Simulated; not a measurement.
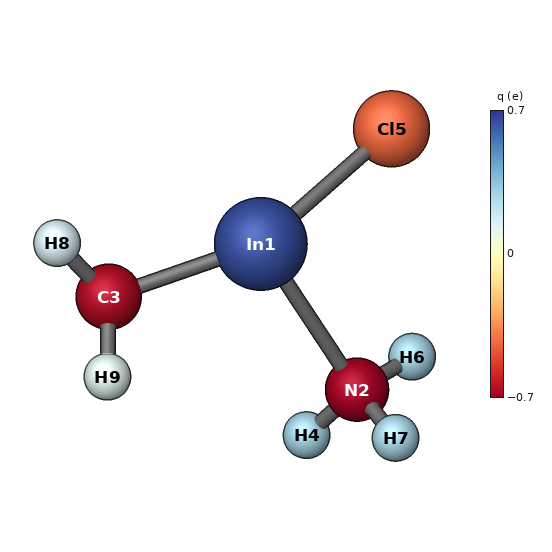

Atoms are coloured by their Mulliken charges. Computed geometry: PBE0-D4/def2-TZVP optimisation. Method: RKS PBE0-D4/def2-TZVP, core potentials on In.

Give the Mulliken charges atom by atom.

```json
{"atom": "In1", "value (e)": "0.64"}
{"atom": "N2", "value (e)": "−0.68"}
{"atom": "C3", "value (e)": "−0.66"}
{"atom": "H4", "value (e)": "0.29"}
{"atom": "Cl5", "value (e)": "−0.42"}
{"atom": "H6", "value (e)": "0.29"}
{"atom": "H7", "value (e)": "0.28"}
{"atom": "H8", "value (e)": "0.14"}
{"atom": "H9", "value (e)": "0.12"}
```

Mulliken values depend strongly on the basis set and can even reverse the polarity of a bond.

Run time: the PBE0-D4/def2-TZVP run behind this (9 atoms in its input) took 91 s of wall time on 4 threads of Arm Neoverse V2. The host was shared, so the time is rough. The program was a development build.
